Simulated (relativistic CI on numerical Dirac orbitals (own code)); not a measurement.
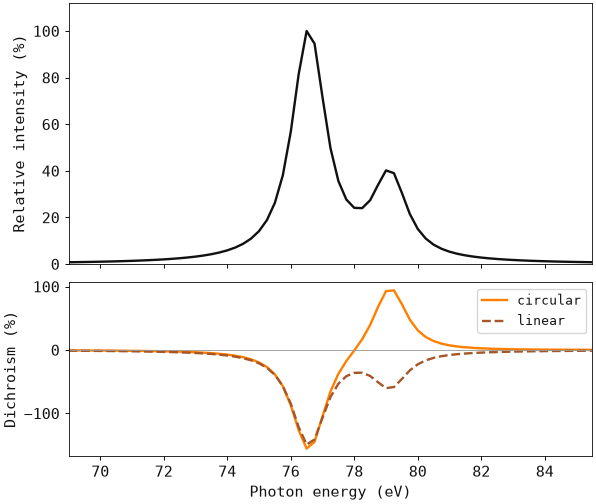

Computed core-level spectrum (absorption) of an ion of charge +2 in a field of Oh symmetry with 10Dq = 11,400 cm⁻¹. Multiplet model: relativistic Dirac–Coulomb–Breit theory, one configuration a step, Slater integrals scaled by 1, 10 K, Voigt broadening (Lorentzian 1.2 eV, Gaussian 0.3 eV full widths), computed with a radial Dirac CI code. Dichroism is for the ground state at zero temperature, magnetised by an exchange field of 10 meV on Sz (linear: z less the mean of x and y).

**Identify the element and the shell or line.**

M₂,₃ X-ray absorption of Cu III (Cu²⁺), initial configuration [Ar] 3d⁹. The main maxima lie at 76.6 eV (100) and 79.1 eV (40), heights in % of the largest; the centroid is at 77.2 eV. The ground state has S = 0.50. The circular dichroism (Δm = −1 less Δm = +1) is largest at 76.5 eV, −156 % of the isotropic maximum. The magnetised ground state has ⟨Lz⟩ = −0.27 and ⟨Sz⟩ = −0.50.

Limits of the model: free-ion energies, so absolute edge positions are off by a few eV from solids; core and valence shell share one n, so the strongest features autoionise and are far broader and can lie several eV off in experiment.
